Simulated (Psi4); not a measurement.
# HF/def2-TZVP (density fitting) run of C7H12 (SMILES CC1=CCCCC1)

What is the vertical ionisation energy of C7H12 at HF/def2-TZVP (density fitting)? 

The calculation is run with Psi4 1.11.

## Step 1: The system as given

C7H12: 19 atoms, total charge 0, spin state singlet. As SMILES, `CC1=CCCCC1`. The shape is that of a PBE0-D4/def2-TZVP optimisation. This is one conformer, not always the lowest.

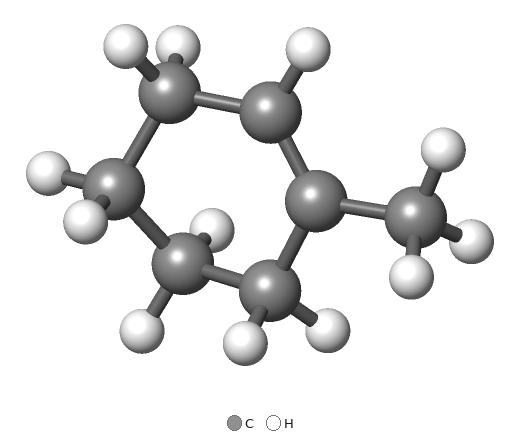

Viewed from a chosen angle; carbon grey, hydrogen white.

## Step 2: Energy and gradient at HF/def2-TZVP (density fitting)

calc.in

```
memory 2200 MB

molecule m {
  0 1
  C
  C 1 1.493801
  C 2 1.331996 1 122.28716
  C 3 1.496605 2 124.36457 1 -178.06539
  C 4 1.521648 3 112.10757 2 13.99341
  C 5 1.519632 4 110.45681 3 -44.65843
  C 2 1.502221 3 121.66448 4 1.76013
  H 1 1.095543 2 111.03863 3 -119.39525
  H 1 1.091236 8 108.3338 2 -123.06494
  H 1 1.095867 9 108.18326 8 115.03424
  H 3 1.087902 2 118.67013 1 1.55218
  H 4 1.098947 3 109.48487 11 72.05584
  H 4 1.095516 12 105.36627 3 117.65514
  H 5 1.0963 6 109.04321 7 -58.90568
  H 5 1.0935 14 106.82332 6 119.85039
  H 6 1.096262 5 109.05217 15 63.60339
  H 6 1.093577 16 106.73485 5 119.84872
  H 7 1.099162 2 108.80872 3 -108.56693
  H 7 1.0965 18 105.24797 2 116.74679
  units angstrom
  symmetry c1
}

set basis def2-TZVP
set reference rhf
set puream true
set e_convergence 1e-09
set d_convergence 1e-08
set scf_type df

energy_value, wavefunction = gradient("scf", return_wfn=True)
oeprop(wavefunction, "MULLIKEN_CHARGES", "WIBERG_LOWDIN_INDICES", "LOWDIN_CHARGES")
```

Launch:

```
$ psi4 calc.in calc.out -n 1
```

calc.out:

```text
[...]
  Running in c1 symmetry.
[...]
  Nuclear repulsion =  308.008254807638593
[...]
  Multiplicity = 1
[...]
  Nalpha       = 27
  Nbeta        = 27
[...]
    Number of basis functions: 289
[...]
   @DF-RHF iter   1:  -271.86685063573964    1.66987e-01   2.29265e-03 DIIS/ADIIS
[...]
   @DF-RHF iter  12:  -272.15283266571168   -2.90470e-11   3.19501e-09 DIIS
[...]
    Orbital Energies [Eh]
    ---------------------
    Doubly Occupied:
       1A    -11.220406     2A    -11.215947     3A    -11.214405
       4A    -11.212535     5A    -11.212210     6A    -11.211194
       7A    -11.207288     8A     -1.126554     9A     -1.034704
      10A     -1.001202    11A     -0.921537    12A     -0.842608
      13A     -0.800285    14A     -0.688325    15A     -0.645780
      16A     -0.610085    17A     -0.588469    18A     -0.585297
      19A     -0.559850    20A     -0.544665    21A     -0.519397
      22A     -0.512912    23A     -0.505195    24A     -0.461296
      25A     -0.448027    26A     -0.432849    27A     -0.329067
[...]
  @DF-RHF Final Energy:  -272.15283266571168
   => Energetics <=
    Nuclear Repulsion Energy =            308.0082548076385933
    One-Electron Energy =                -977.0179954533176669
    Two-Electron Energy =                 396.8569079799674455
    Total Energy =                       -272.1528326657116850
[...]
 Multipole Moments:
 ------------------------------------------------------------------------------------
     Multipole            Electronic (a.u.)      Nuclear  (a.u.)        Total (a.u.)
 ------------------------------------------------------------------------------------
 L = 1.  Multiply by 2.5417464519 to convert [e a0] to [Debye]
 Dipole X            :          0.0386519           -0.0431789           -0.0045270
 Dipole Y            :         -0.9783234            1.0808306            0.1025072
 Dipole Z            :          0.3056350           -0.2758776            0.0297574
 Magnitude           :                                                    0.1068350
[...]
  -Total Gradient:
     Atom            X                  Y                   Z
    ------   -----------------  -----------------  -----------------
       1       -0.000141199501     0.000061523401     0.011578457675
       2       -0.000446861903     0.016354973497    -0.010348284276
       3        0.000148853551    -0.006535469231     0.016525804394
       4       -0.002422534873     0.008967911773    -0.008047592798
       5        0.006138252309    -0.001270389796    -0.006824519645
       6       -0.005890713425    -0.005542828643    -0.004518839954
       7        0.002225656857    -0.010581426137     0.004501747088
       8        0.004493245303     0.003008272621    -0.002134492253
       9       -0.000163586673    -0.005847545226    -0.001830004103
      10       -0.004255690338     0.003142899490    -0.002177756616
      11        0.000285940067    -0.006268791783    -0.003932741945
      12        0.005376391507    -0.002012702364     0.002199406802
[...]
  Mulliken Charges: (a.u.)
   Center  Symbol    Alpha    Beta     Spin     Total
       1     C     3.16319  3.16319  0.00000 -0.32639
       2     C     3.01461  3.01461  0.00000 -0.02923
       3     C     3.12379  3.12379  0.00000 -0.24759
       4     C     3.03523  3.03523  0.00000 -0.07046
       5     C     3.08347  3.08347  0.00000 -0.16693
       6     C     3.07498  3.07498  0.00000 -0.14995
       7     C     3.06723  3.06723  0.00000 -0.13445
       8     H     0.44715  0.44715  0.00000  0.10569
       9     H     0.44612  0.44612  0.00000  0.10776
      10     H     0.44830  0.44830  0.00000  0.10340
      11     H     0.44559  0.44559  0.00000  0.10882
[...]
```

Wall time 19 s (1 thread of Intel Xeon Platinum 8223CL at 3.00GHz (Skylake/Cascade Lake), shared host); peak memory 0.86 GiB.

## Step 3: The doublet cation at the same level

job.dat

```
memory 2200 mb

molecule {
  1 2
  C      2.402680     0.625250    -0.133290
  C      0.940420     0.322710    -0.091990
  C      0.017740     1.223720    -0.425240
  C     -1.458270     0.984660    -0.361440
  C     -1.802250    -0.263110     0.438660
  C     -0.884260    -1.411110     0.053080
  C      0.565650    -1.062300     0.352940
  H      2.922180    -0.039170    -0.832490
  H      2.593740     1.656770    -0.433720
  H      2.862630     0.464160     0.848250
  H      0.344390     2.205120    -0.762410
  H     -1.860190     0.899370    -1.380690
  H     -1.951910     1.860920     0.072890
  H     -1.681040    -0.051690     1.507530
  H     -2.850440    -0.535050     0.286710
  H     -0.993040    -1.611650    -1.019180
  H     -1.167500    -2.329160     0.575450
  H      0.762710    -1.153860     1.430410
  H      1.236750    -1.785550    -0.125440
  symmetry c1
  no_reorient
  no_com
}

set basis def2-TZVP
set reference uhf
set puream true
set e_convergence 1e-09
set d_convergence 1e-08
set scf_type df
set maxiter 100

result, w = gradient("hf", return_wfn=True)
oeprop(w, "QUADRUPOLE", "DIPOLE", "MAYER_INDICES")
print_variables()
```

Launch:

```
$ psi4 -n 1 job.dat job.out
```

job.out:

```text
[...]
  Running in c1 symmetry.
[...]
  Nuclear repulsion =  308.008287409992363
[...]
  Multiplicity = 2
[...]
  Nalpha       = 27
  Nbeta        = 26
[...]
    Number of basis functions: 289
[...]
   @DF-UHF iter   1:  -271.64425413358816    3.89586e-01   1.92454e-03 DIIS/ADIIS
[...]
   @DF-UHF iter  15:  -271.88253200200734   -6.20162e-11   7.87571e-09 DIIS
[...]
   @S^2 Observed:                7.567704284E-01
[...]
    Orbital Energies [Eh]
    ---------------------
    Alpha Occupied:
       1A    -11.513428     2A    -11.500314     3A    -11.413063
       4A    -11.412045     5A    -11.411920     6A    -11.381561
       7A    -11.380773     8A     -1.385266     9A     -1.242837
      10A     -1.218605    11A     -1.134177    12A     -1.057790
      13A     -0.999747    14A     -0.906444    15A     -0.859956
      16A     -0.821837    17A     -0.808776    18A     -0.781358
      19A     -0.760784    20A     -0.751755    21A     -0.728731
      22A     -0.711493    23A     -0.708811    24A     -0.636330
      25A     -0.635260    26A     -0.630345    27A     -0.615424
    Alpha Virtual:
[...]
  @DF-UHF Final Energy:  -271.88253200200734
   => Energetics <=
    Nuclear Repulsion Energy =            308.0082874099923629
    One-Electron Energy =                -965.8102337333878040
    Two-Electron Energy =                 385.9194143213881034
    Total Energy =                       -271.8825320020073377
  UHF NO Occupations:
  HONO-2 :   25  A 1.9993735
  HONO-1 :   26  A 1.9987354
  HONO-0 :   27  A 1.0000000
  LUNO+0 :   28  A 0.0012646
  LUNO+1 :   29  A 0.0006265
[...]
  -Total Gradient:
     Atom            X                  Y                   Z
    ------   -----------------  -----------------  -----------------
       1       -0.006753219867    -0.013141080868     0.002650067941
       2       -0.070637808385     0.069540173468    -0.027291942501
       3        0.064838421964    -0.066112262744     0.025813345378
       4        0.005488298064    -0.002349537142    -0.004779710818
       5        0.006894731571     0.005356802231    -0.010135123688
       6        0.008484187704     0.008885682597     0.005835402257
       7        0.000299716440     0.008331074527     0.002564687352
       8        0.006782669923    -0.002011497752    -0.004187807686
       9        0.000492167443     0.006679128227    -0.001883104898
      10        0.006104972858     0.001309237197     0.005262686651
      11        0.001707136862     0.007337310170    -0.001432406491
      12       -0.007793650005    -0.002891188987    -0.002976146184
[...]
 Multipole Moments:
 ------------------------------------------------------------------------------------
     Multipole            Electronic (a.u.)      Nuclear  (a.u.)        Total (a.u.)
 ------------------------------------------------------------------------------------
 L = 1.  Multiply by 2.5417464519 to convert [e a0] to [Debye]
 Dipole X            :          2.7052998           -2.0625605            0.6427393
 Dipole Y            :         -3.2340569            3.9667808            0.7327239
 Dipole Z            :          1.3440328           -1.5805102           -0.2364774
 Magnitude           :                                                    1.0029555
 L = 2.  Multiply by 1.3450342976 to convert [e a0^2] to [Debye ang]
 Quadrupole XX       :       -467.9331221          446.6193290          -21.3137931
 Quadrupole XY       :        -45.6156189           46.0128202            0.3972013
[...]
```

Run time: 24 s. Hardware: 1 thread of Intel Xeon Platinum 8223CL at 3.00GHz (Skylake/Cascade Lake), shared host; peak memory 0.86 GiB.

## Step 4: Outcome

At HF/def2-TZVP (density fitting):

| quantity | value |
| --- | --- |
| singlet C7H12: total energy | -272.15283 Eh |
| singlet C7H12: dipole moment | 0.27 D |
| singlet C7H12: HOMO energy | -8.95 eV |
| singlet C7H12: LUMO energy | 3.61 eV |
| singlet C7H12: HOMO–LUMO gap | 12.57 eV |
| singlet C7H12: largest force on an atom | 0.995 eV/Å |
| doublet cation: total energy | -271.88253 Eh |
| doublet cation: HOMO energy (highest over α and β) | -16.75 eV |
| doublet cation: LUMO energy (lowest over α and β) | -5.82 eV |
| doublet cation: ⟨S²⟩ | 0.757 |
| doublet cation: largest force on an atom | 5.287 eV/Å |
| vertical ionisation energy (to the doublet cation) | 7.355 eV |

What this shows: The vertical ionisation energy comes to 7.36 eV (710 kJ/mol). The largest force (singlet C7H12) is 1.00 eV/Å: the shape isn't a stationary point for this species at this level. −ε(HOMO) before ionisation, 8.95 eV, is 1.60 eV above this ionisation energy.
